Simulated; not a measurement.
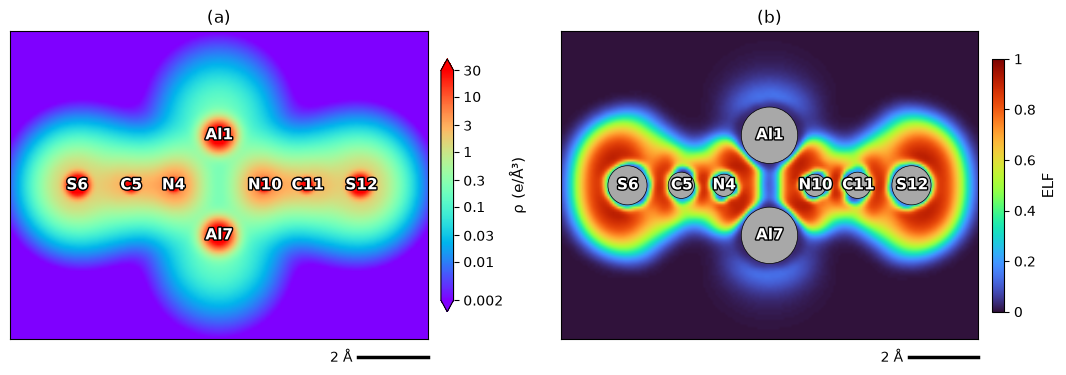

Figure 1: C₂Al₂Cl₄N₂S₂. (a) total electron density; (b) ELF on the plane of atoms Al1, N4 and C5. Grey discs cover the atomic cores in the ELF map.

Geometry: PBE0-D4/def2-SVP.

Theory: RKS PBE0-D4/def2-TZVP.

```xyz
12

Al   -0.2556    1.3076    0.5420
Cl   -2.0637    1.6948    1.5244
Cl    1.1773    2.8220    0.3495
N     0.5380   -0.3648    1.1335
C     1.0575   -0.7024    2.1922
S     1.7137   -1.1282    3.5282
Al    0.2364   -1.3143   -0.5351
Cl   -1.2194   -2.8044   -0.3238
Cl    2.0330   -1.7375   -1.5236
N    -0.5378    0.3646   -1.1336
C    -1.0296    0.7120   -2.2024
S    -1.6498    1.1506   -3.5514
```

Question: Read the bonding off the picture.

Answer: The section cuts through Al, N, C and S sites.
C–N (1.23 Å): the density is about 3.1 e/Å³ at the midpoint; the ELF peaks at about 0.85 between the atoms: a short, multiple covalent bond.
C–S (1.55 Å): ρ at the midpoint is about 1.8 e/Å³; the ELF peaks at about 0.90 between the atoms, as expected for localised, covalent bonding.
Al–N (1.94 Å): ρ is about 0.57 e/Å³ halfway; the ELF peaks at about 0.90 in the valence shell of N, 0.7 Å from its nucleus, and is about 0.65 at the midpoint.
The ELF also peaks beside S6 and S12, away from the bonds: lone-pair regions.

Cost: the PBE0-D4/def2-TZVP single point behind this (12 atoms in its input) needed 30 s on 4 threads of Arm Neoverse V2. Command: `dft run in.yaml --threads 4 --pin off --events-out ev --progress --plain --max-ram 6963MiB`. The host was shared with other jobs. The program was a development build.
